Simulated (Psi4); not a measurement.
# Single-point calculation, with input and output: SnCl4

The run: single-point calculation of SnCl4, multiplicity 3. Method and program: revPBE/def2-SVP, UKS (Psi4 1.11).

The run did not end well. The geometry is that of the parent species in another charge or spin state. The geometry comes from this level: PBE0-D4/def2-TZVP.

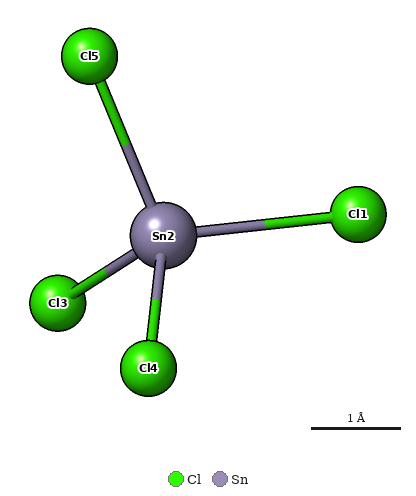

Figure 1. The input geometry (ball-and-stick view, seen at a tilt; atoms are numbered from 1 in the order of the input). Sticks mark near contacts.

Input (cl4sn.dat)
```
memory 2.2 GB

molecule m {
  0 3
  Cl
  Sn 1 r2
  Cl 2 r3 1 a3
  Cl 2 r4 3 a4 1 d4
  Cl 2 r5 4 a5 3 d5

  r2 = 2.287484
  r3 = 2.287458
  a3 = 109.47044
  r4 = 2.287395
  a4 = 109.47141
  d4 = -119.99967
  r5 = 2.287446
  a5 = 109.47266
  d5 = 120.00058
  symmetry c1
}

set globals {
  basis def2-SVP
  reference uks
  puream true
  e_convergence 1e-09
  d_convergence 1e-06
  scf_type pk
  dft_radial_points 99
  dft_spherical_points 590
  maxiter 150
  damping_percentage 30
  guess sap
}

result, w = energy('revpbe', return_wfn=True)
```

Run on 1 thread of Intel Xeon (Granite Rapids), 64 GiB of memory available, shared host.

Run as:
```bash
psi4 -n 1 cl4sn.dat cl4sn.out
```

What the program printed
```
Psi4 1.11 release

   => Loading Basis Set <=

    Name: DEF2-SVP
    Role: ORBITAL
    Keyword: BASIS

    !!!  WARNING: ECP capability is in beta. Please check occupations closely.  !!!

         ---------------------------------------------------------
                                   SCF
                              UKS Reference
                        1 Threads,   2098 MiB Core
         ---------------------------------------------------------

  ==> Geometry <==

    Molecular point group: c1
    Full point group: C1

    Geometry (in Angstrom), charge = 0, multiplicity = 3:

       Center              X                  Y                   Z               Mass
    ------------   -----------------  -----------------  -----------------  -----------------
         CL           0.000008986847     0.000012075405    -2.287470609104    34.968852682000
         SN           0.000008986847     0.000012075405     0.000013390896   119.902201630000
         CL           0.000008986847    -2.156634397633     0.762470007431    34.968852682000
         CL           1.867663211652     1.078292745340     0.762479376652    34.968852682000
         CL          -1.867711999702     1.078288172395     0.762475309933    34.968852682000

  Running in c1 symmetry.

  Rotational constants: A =      0.03455  B =      0.03455  C =      0.03455 [cm^-1]
  Rotational constants: A =   1035.78283  B =   1035.77687  C =   1035.76567 [MHz]
  Nuclear repulsion =  591.733352028766149

  Charge       = 0
  Multiplicity = 3
  Electrons    = 90
  Nalpha       = 46
  Nbeta        = 44

  ==> Algorithm <==

  SCF Algorithm Type is PK.
  DIIS enabled.
  MOM disabled.
  Fractional occupation disabled.
  Guess Type is SAP.
  Energy threshold   = 1.00e-09
  Density threshold  = 1.00e-06
  Integral threshold = 1.00e-12

  ==> Primary Basis <==

  Basis Set: DEF2-SVP
    Blend: DEF2-SVP
    Number of shells: 42
    Number of basis functions: 98
    Number of Cartesian functions: 104
    Spherical Harmonics?: true
    Max angular momentum: 2

  Core potential: DEF2-SVP
    Number of shells: 4
    Number of ECP primitives: 18
    Number of ECP core electrons: 28
    Max angular momentum: 3

  ==> DFT Potential <==

   => LibXC <=

    Version 7.1.2

   => Composite Functional: REVPBE <=

    revPBE GGA Exchange-Correlation Functional

    Deriv               =              1
    GGA                 =           TRUE
    Meta                =          FALSE

    Exchange Hybrid     =          FALSE
    MP2 Hybrid          =          FALSE

   => Exchange Functionals <=

    1.0000   XC_GGA_X_PBE_R

   => Correlation Functionals <=

    1.0000     XC_GGA_C_PBE

   => LibXC Density Thresholds  <==

    XC_GGA_C_PBE:  1.00E-12
    XC_GGA_X_PBE_R:  1.00E-15

   => Molecular Quadrature <=

    Radial Scheme          =       TREUTLER
    Pruning Scheme         =           NONE
    Nuclear Scheme         =       TREUTLER

    Blocking Scheme        =         OCTREE
    BS radius alpha        =              1
    Pruning alpha          =              1
    Radial Points          =             99
    Spherical Points       =            590
    Total Points           =         271186
    Total Blocks           =           2131
    Max Points             =            256
    Max Functions          =             86
    Weights Tolerance      =       1.00E-15

  ==> Integral Setup <==

  Using in-core PK algorithm.
   Calculation information:
      Number of atoms:                   5
      Number of AO shells:              42
      Number of primitives:             95
      Number of atomic orbitals:       104
      Number of basis functions:        98

      Integral cutoff                 1.00e-12
      Number of threads:                 1

  Performing in-core PK
  Using 23537052 doubles for integral storage.
  We computed 288994 shell quartets total.
  Whereas there are 408156 unique shell quartets.

  ==> DiskJK: Disk-Based J/K Matrices <==

    J tasked:                  Yes
    K tasked:                   No
    wK tasked:                  No
    Memory [MiB]:             1098
    Schwarz Cutoff:          1E-12

  Cached 100.0% of DFT collocation blocks in 0.464 [GiB].

  Minimum eigenvalue in the overlap matrix is 2.4392505866E-02.
  Reciprocal condition number of the overlap matrix is 7.0905003818E-03.
    Using symmetric orthogonalization.

  ==> Pre-Iterations <==

  ==> SAP guess <==

   => Molecular Quadrature <=

    Radial Scheme          =       TREUTLER
    Pruning Scheme         =           NONE
    Nuclear Scheme         =       TREUTLER

    Blocking Scheme        =         OCTREE
    BS radius alpha        =              1
    Pruning alpha          =              1
    Radial Points          =             99
    Spherical Points       =            590
    Total Points           =         271186
    Total Blocks           =           2131
    Max Points             =            256
    Max Functions          =             86
    Weights Tolerance      =       1.00E-15

   -------------------------------------------------------
    Irrep   Nso     Nmo     Nalpha   Nbeta   Ndocc  Nsocc
   -------------------------------------------------------
     A         98      98      46      44      44       2
   -------------------------------------------------------
    Total      98      98      46      44      44       2
   -------------------------------------------------------

  ==> Iterations <==

                        Total Energy        Delta E     RMS |[F,P]|

   @UKS iter   1: -1865.85282593118745   -1.86585e+03   2.06528e-01 ADIIS
   @UKS iter   2: -2053.15376878752204   -1.87301e+02   3.10425e-02 ADIIS/DIIS/DAMP=30%
   @UKS iter   3: -2049.03026406977096    4.12350e+00   1.13925e-02 ADIIS/DIIS/DAMP=30%
   @UKS iter   4: -2055.30244524898671   -6.27218e+00   1.24462e-02 ADIIS/DIIS/DAMP=30%
   @UKS iter   5: -2053.53394933913660    1.76850e+00   5.35397e-03 ADIIS/DIIS/DAMP=30%
   @UKS iter   6: -2053.77275854242953   -2.38809e-01   4.86626e-03 ADIIS/DIIS/DAMP=30%
   @UKS iter   7: -2053.91706787374824   -1.44309e-01   3.45141e-03 ADIIS/DIIS/DAMP=30%
   @UKS iter   8: -2054.08239287752667   -1.65325e-01   2.54992e-03 ADIIS/DIIS/DAMP=30%
   @UKS iter   9: -2054.15804884414456   -7.56560e-02   3.05119e-03 ADIIS/DIIS/DAMP=30%
   @UKS iter  10: -2054.22852424996017   -7.04754e-02   1.33424e-03 ADIIS/DIIS/DAMP=30%
[... 130 lines of further cycles ...]
   @UKS iter 141: -2054.21509370096146   -1.30368e-03   1.11337e-03 ADIIS/DIIS/DAMP=30%
   @UKS iter 142: -2054.21453318682688    5.60514e-04   1.14275e-03 ADIIS/DIIS/DAMP=30%
   @UKS iter 143: -2054.21424090091477    2.92286e-04   1.14959e-03 ADIIS/DIIS/DAMP=30%
   @UKS iter 144: -2054.21619302583485   -1.95212e-03   1.07360e-03 ADIIS/DIIS/DAMP=30%
   @UKS iter 145: -2054.19962562108003    1.65674e-02   1.90676e-03 ADIIS/DIIS/DAMP=30%
   @UKS iter 146: -2054.20743050648707   -7.80489e-03   1.44922e-03 ADIIS/DIIS/DAMP=30%
   @UKS iter 147: -2054.22877690505175   -2.13464e-02   3.33270e-04 ADIIS/DIIS/DAMP=30%
   @UKS iter 148: -2054.21607568518584    1.27012e-02   1.26415e-03 ADIIS/DIIS/DAMP=30%
   @UKS iter 149: -2054.21551493035940    5.60755e-04   1.28263e-03 ADIIS/DIIS/DAMP=30%
   @UKS iter 150: -2054.20999788496829    5.51705e-03   1.48312e-03 ADIIS/DIIS/DAMP=30%

PsiException: Could not converge SCF iterations in 150 iterations.

  Failed to converge.

psi4.driver.p4util.exceptions.SCFConvergenceError: Could not converge SCF iterations in 150 iterations.

Printing out the relevant lines from the Psithon --> Python processed input file:
    core.set_global_option("DFT_RADIAL_POINTS", 99)
    core.set_global_option("DFT_SPHERICAL_POINTS", 590)
    core.set_global_option("MAXITER", 150)
    core.set_global_option("DAMPING_PERCENTAGE", 30)
    core.set_global_option("GUESS", "sap")
--> result, w = energy('revpbe', return_wfn=True)

!-------------------------------------------------------!
!                                                       !
!  Could not converge SCF iterations in 150 iterations. !
!                                                       !
!-------------------------------------------------------!

    Psi4 run time: 0:01:37.38
```

What the run reported

- outcome: not converged
- wall time: 99 s
- peak memory: 0.88 GiB

What went wrong

The run did not converge: “Could not converge SCF iterations in 150 iterations.” Its last values are not results.
